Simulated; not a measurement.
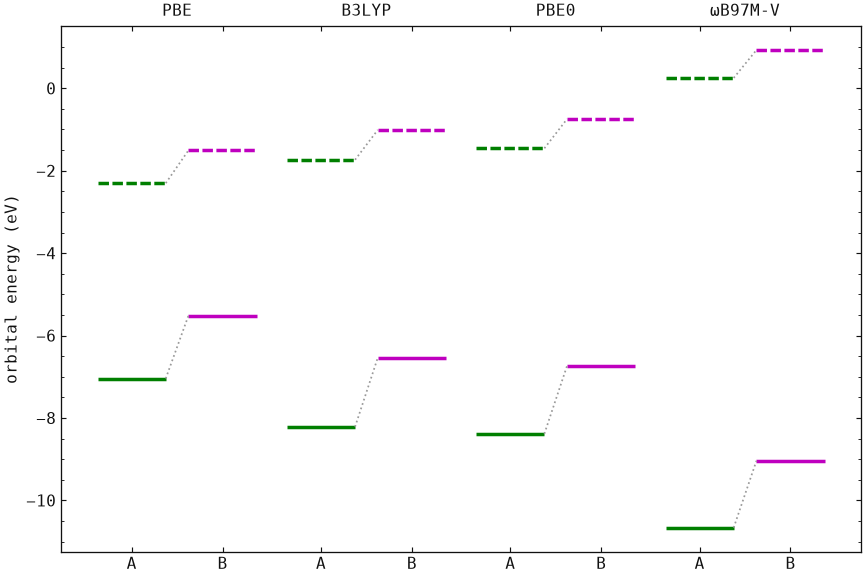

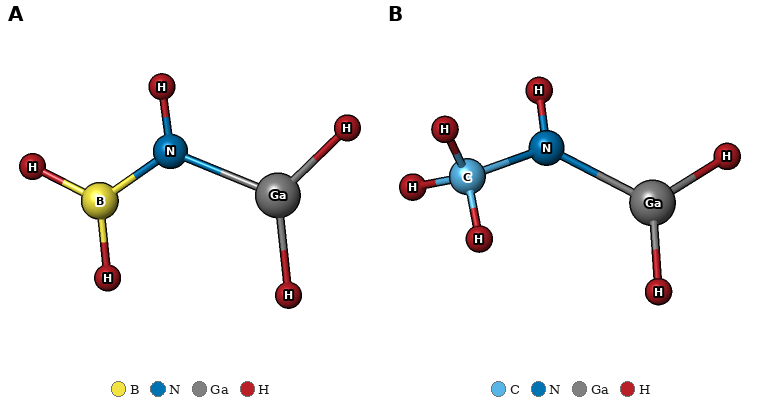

One change: A, GaBNH₅ (SMILES B[NH][GaH2]), becomes B, CH₆GaN (SMILES C[NH][GaH2]). BH₂ on N is replaced by CH₃. HOMO (solid) and LUMO (dashed) computed in def2-TZVPP at PBE0-D4/def2-TZVP geometries, both minima by their frequencies, gas phase. Empty levels above zero depend strongly on the basis.

Question: What does the change do to HOMO and LUMO?

Answer: PBE: the HOMO rises by 1.53 eV, the LUMO rises by 0.80 eV, and the separation goes from 4.74 to 4.01 eV. B3LYP: the HOMO rises by 1.68 eV, the LUMO rises by 0.73 eV, and the separation goes from 6.48 to 5.53 eV. PBE0: the HOMO rises by 1.65 eV, the LUMO rises by 0.71 eV, and the separation goes from 6.93 to 5.99 eV. ωB97M-V: the HOMO rises by 1.62 eV, the LUMO rises by 0.68 eV, and the separation goes from 10.91 to 9.97 eV.

Question: Do the functionals agree on the effect?

Answer: They agree on the direction for both levels; the HOMO shift lies between 1.53 and 1.68 eV and the LUMO shift between 0.68 and 0.80 eV, while the separations themselves differ by up to 6.2 eV between functionals.
